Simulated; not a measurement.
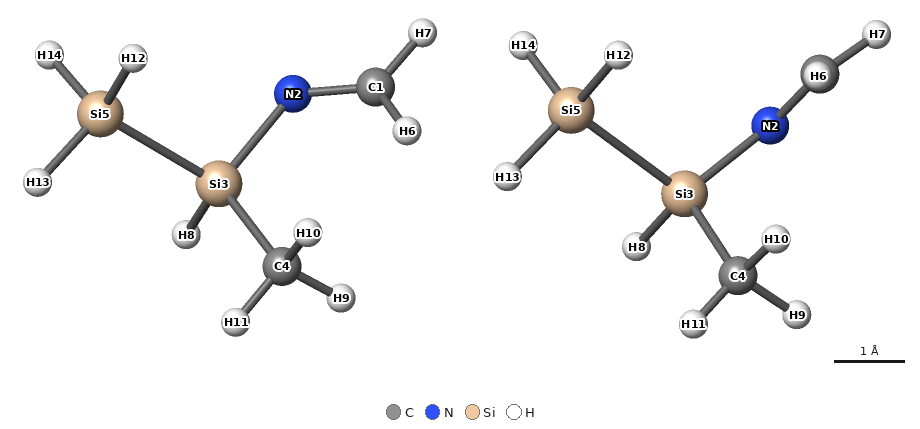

Two geometries of C₂H₉NSi₂, drawn at one scale. One is the start of a relaxation, the other its converged end. A ball-and-stick model, seen at a tilt.

The calculation used an electronic-structure code, RKS PBE0-D4/STO-3G. Set-up: no spin polarisation; force threshold 0.015 eV/Å; at most 40 steps.

Q: Which of the two is the end point?

A: The left one is the relaxed one. The run was meant to prepare an end point of a later path (torsion) calculation, from a guessed geometry; whether the relaxed structure still is that end point isn't judged here. The largest move after the best rigid fit is that of H6, 1.15 Å. Largest moves by element: H 1.15 Å, N 0.55 Å, C 0.32 Å, Si 0.23 Å. Some distances before and after: Si3–Si5 2.356 → 2.250 Å, N2–Si3 1.732 → 1.818 Å, Si5–H12 1.527 → 1.443 Å, C4–H11 1.020 → 1.094 Å. Among the angles between lasting bonds that change: N2–Si3–Si5 114.2° → 107.7°, C4–Si3–Si5 106.2° → 112.1°, H9–C4–H10 102.1° → 107.9°. Among other motions, groups turn about N2–Si3 by about 50°. The energy falls by 0.673 eV in 22 accepted moves (26 points after the start). The largest force component goes from 5.3 to 0.0016 eV/Å. The line search rejected the trial steps at points 3, 10, 14, 19 of the run, counted from 0. The forces were under the threshold at step 22 (counted from 0), but the run went on from there.

Limits of the set-up: STO-3G is a minimal basis, so the numbers are rough.

The PBE0-D4/STO-3G relaxation behind this (14 atoms in its input) took 56 s of wall time on one thread of Intel Xeon 6975P-C (Granite Rapids), with a peak memory of 0.15 GiB. Command: `dft run input.yaml --threads 1 --pin off --max-ram 2048MiB --backend cpu --events-out ev --progress --plain --runs-dir out`. The host was shared with other jobs. The program was a development build.
